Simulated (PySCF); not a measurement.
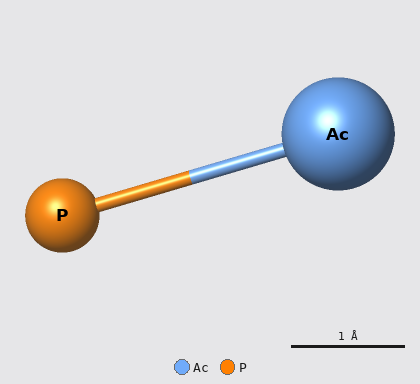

A diatomic species, drawn at its CCSD(T)/ANO-RCC-VDZP bond length. The species is neutral and a spin singlet. Program: PySCF 2.14.0; spin-free X2C-1e, Gaussian nucleus.

Give the equilibrium distance, the harmonic wavenumber and the dissociation energy to ground-configuration atoms with CCSD(T)/ANO-RCC-VDZP; HF/ANO-RCC-VDZP; MP2/ANO-RCC-VDZP; PBE/ANO-RCC-VDZP; PBE0/ANO-RCC-VDZP; PBEsol/ANO-RCC-VDZP; SCS-MP2/ANO-RCC-VDZP; r2SCAN/ANO-RCC-VDZP; wB97X/ANO-RCC-VDZP.

The species is AcP.

| level | r_e (Å) | ω_e (cm⁻¹) | D_e (eV) |
| --- | --- | --- | --- |
| CCSD(T)/ANO-RCC-VDZP | 2.588 | 369 | 2.43 |
| HF/ANO-RCC-VDZP | 2.533 | 407 | 0.06 |
| MP2/ANO-RCC-VDZP | 2.588 | 413 | 2.94 |
| PBE/ANO-RCC-VDZP | 2.550 | 385 | 3.32 |
| PBE0/ANO-RCC-VDZP | 2.521 | 406 | 2.94 |
| PBEsol/ANO-RCC-VDZP | 2.536 | 392 | 3.61 |
| SCS-MP2/ANO-RCC-VDZP | 2.592 | 406 | 2.77 |
| r2SCAN/ANO-RCC-VDZP | 2.531 | 400 | 3.05 |
| wB97X/ANO-RCC-VDZP | 2.501 | 417 | 2.51 |

The run warned: the curve is not smooth near the minimum.
